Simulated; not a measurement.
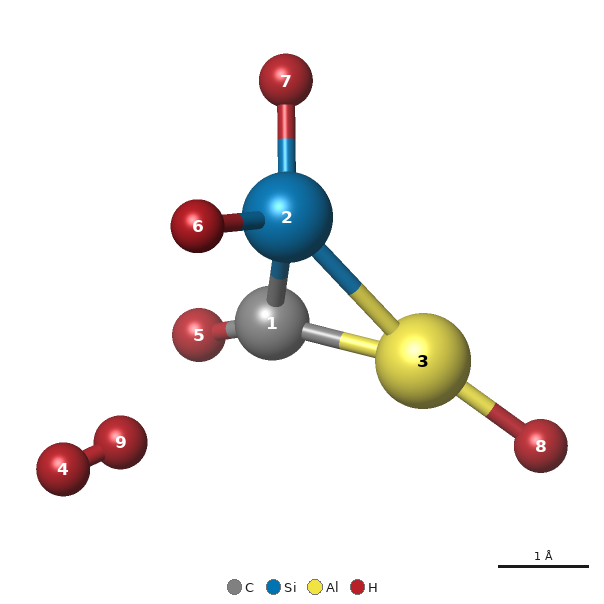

Atoms carry their numbers in the input. Charge −1, singlet. Computed geometry: PBE-D4/def2-SVPD optimisation. No frequency run is at hand to confirm it as a minimum.

Which atoms are bonded, and how long are the bonds?

```tsv
bond	length (Å)
C1–Si2	1.879
C1–Al3	1.854
C1–H5	1.107
Si2–Al3	2.343
Si2–H6	1.543
Si2–H7	1.542
Al3–H8	1.625
H4–H9	0.782
```

Run time: the run behind this (9 atoms in its input) took 46 s of wall time on 2 threads of Arm Neoverse V2. The host was shared with other jobs. The program was a development build.
